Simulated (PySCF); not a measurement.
## NMR shielding calculation, with input and output: C₄H₁₄Si₂

System: C₄H₁₄Si₂, SMILES CCCC([SiH3])[SiH3].
Method: GIAO PBE0/pcSseg-1 NMR shielding, non-relativistic, gas phase (PySCF 2.14.0).

The geometry comes from this level: GFN2-xTB, MD frame at 250 fs, 600 K. It belongs to a series of runs on one base structure; here: MD frame at 250 fs, 600 K. Figures and captions count atoms from 1; the log counts them from 0 in places.

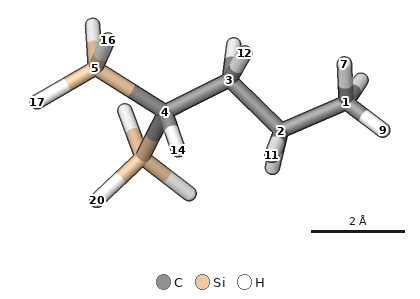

Fig. 1: The input geometry (stick view, seen at a tilt; atoms are numbered from 1 in the order of the input). Bond lengths as drawn: C–C 1.53 to 1.57 Å, C–H 1.02 to 1.18 Å, C–Si 1.86 Å and H–Si 1.42 to 1.62 Å.

Input:
```
{"job": {"kind": "nmr", "xc": "PBE0", "basis": "pcSseg-1", "pop": false}, "charge": 0, "multiplicity": 1}
C     -3.066400     0.461100     1.223600
C     -1.563800     0.735700     1.104400
C     -0.785700    -0.476400     0.478200
C      0.755200    -0.224000     0.617100
Si     2.003700    -1.576300     0.370500
Si     1.308200     1.178600    -0.474500
H     -3.150900    -0.634000     1.647300
H     -3.620300     0.481200     0.290000
H     -3.604100     0.969200     2.006900
H     -1.263200     1.722300     0.672800
H     -1.112100     0.816300     2.019900
H     -1.156900    -1.268700     1.071200
H     -1.186100    -0.781800    -0.528100
H      0.802000     0.251800     1.641300
H      1.661600    -1.918600    -1.035600
H      1.744500    -2.604300     1.376700
H      3.435900    -1.284200     0.590300
H      0.472000     2.340300    -0.528700
H      1.236100     0.717200    -2.022800
H      2.554200     1.619100     0.053000
```

The first line tells a small driver script what to run in PySCF; the rest is the geometry in Å.

Run as:
```bash
OMP_NUM_THREADS=1 python <driver script> task.json out
```

Output:
```
coarse grid: 16272 points
cycle   1  E = -739.2144003289  dE =  1.268e-01  |g| = 3.855e-01  |ddm| = 3.760e+00
cycle   2  E = -739.1978124048  dE =  1.659e-02  |g| = 4.580e-01  |ddm| = 8.000e-01
cycle   3  E = -739.2543012144  dE = -5.649e-02  |g| = 4.351e-02  |ddm| = 4.894e-01
cycle   4  E = -739.2546791954  dE = -3.780e-04  |g| = 2.278e-02  |ddm| = 6.737e-02
cycle   5  E = -739.2548095286  dE = -1.303e-04  |g| = 4.519e-03  |ddm| = 2.387e-02
cycle   6  E = -739.2548140926  dE = -4.564e-06  |g| = 7.548e-04  |ddm| = 4.150e-03
final grid: 143896 points
cycle   7  E = -739.2898015371  dE = -3.151e-05  |g| = 7.067e-03  |ddm| = 2.706e-02
cycle   8  E = -739.2897940422  dE =  7.495e-06  |g| = 8.772e-03  |ddm| = 1.482e-02
cycle   9  E = -739.2898146247  dE = -2.058e-05  |g| = 5.426e-04  |ddm| = 8.597e-03
cycle  10  E = -739.2898146846  dE = -5.995e-08  |g| = 2.303e-04  |ddm| = 7.741e-04
cycle  11  E = -739.2898146977  dE = -1.313e-08  |g| = 3.804e-05  |ddm| = 2.088e-04
cycle  12  E = -739.2898146981  dE = -3.379e-10  |g| = 1.122e-05  |ddm| = 6.028e-05
```

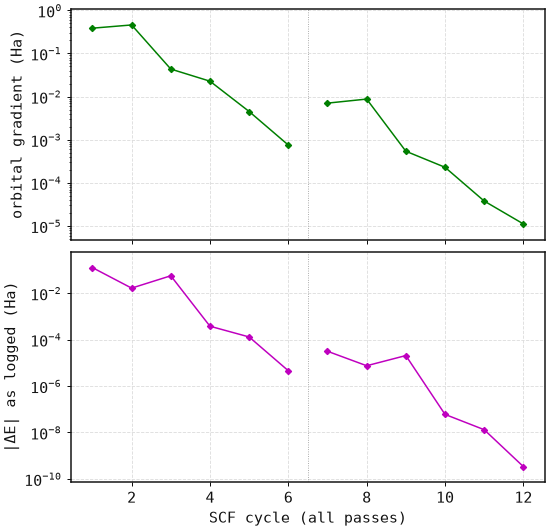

Fig. 2: Convergence of the self-consistent field: orbital gradient and size of the energy change against the SCF cycle. The dotted line marks the change from a coarse to the final integration grid. The first 6 cycles use a coarse grid, the final grid takes over at cycle 7, and the field converges after 12 cycles in all.

```
converged SCF energy = -739.2898146981

GIAO shielding tensors (ppm)
atom      isotropic    diamagn.    paramagn.     s11        s22        s33       span
  0 C      168.531     242.974     -74.443    150.420    166.289    188.883     38.463
  1 C      156.393     250.645     -94.252    133.643    152.657    182.878     49.235
  2 C      149.567     247.561     -97.994    128.567    141.230    178.904     50.338
  3 C      181.039     256.936     -75.897    148.789    187.014    207.313     58.524
  4 Si     420.277     880.412    -460.135    368.579    412.564    479.689    111.110
  5 Si     409.551     881.791    -472.240    350.849    386.354    491.450    140.601
  6 H       29.081      27.580       1.501     24.246     28.498     34.498     10.252
  7 H       30.384      28.254       2.130     25.988     27.987     37.178     11.191
  8 H       30.387      26.704       3.682     25.959     27.104     38.097     12.138
  9 H       29.196      32.022      -2.826     23.176     30.464     33.948     10.772
 10 H       32.486      35.585      -3.100     27.602     34.074     35.781      8.179
 11 H       31.157      35.250      -4.094     26.026     31.604     35.839      9.812
 12 H       29.640      32.846      -3.206     25.551     29.181     34.188      8.637
 13 H       30.937      33.303      -2.366     25.837     30.706     36.269     10.432
 14 H       27.427      29.089      -1.662     23.940     25.785     32.557      8.617
 15 H       27.482      29.392      -1.910     23.449     25.707     33.291      9.843
 16 H       27.347      28.919      -1.572     23.848     25.610     32.582      8.733
 17 H       27.656      31.503      -3.846     23.049     27.709     32.211      9.162
 18 H       26.043      28.351      -2.308     23.167     24.299     30.664      7.498
 19 H       28.265      31.263      -2.999     24.520     25.783     34.491      9.972
```

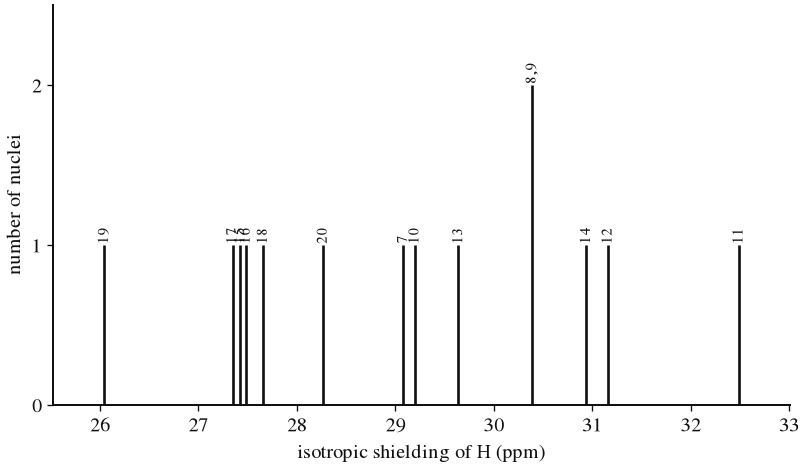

Fig. 3: Isotropic shieldings of the hydrogen nuclei in this fixed geometry, labelled by atom number; shielding grows to the right, so chemical shift grows to the left. The least shielded is H19 (26.0 ppm), the most shielded H11 (32.5 ppm).

Key numbers:

| quantity | value |
| --- | --- |
| outcome | converged |
| total energy | −739.289815 hartree |
| HOMO | −8.13 eV |
| LUMO | 0.35 eV |
| dipole moment | 1.18 D |
| isotropic shielding, C | 149.6 to 181.0 ppm |
| isotropic shielding, Si | 409.6 to 420.3 ppm |
| isotropic shielding, H | 26.0 to 32.5 ppm |
| hardware | 1 CPU thread, shared host |
| wall time | 62 s |
| peak memory | 0.85 GiB |

Hardware used: one thread of Intel Xeon at 2.5 GHz. The machine was shared with other jobs.
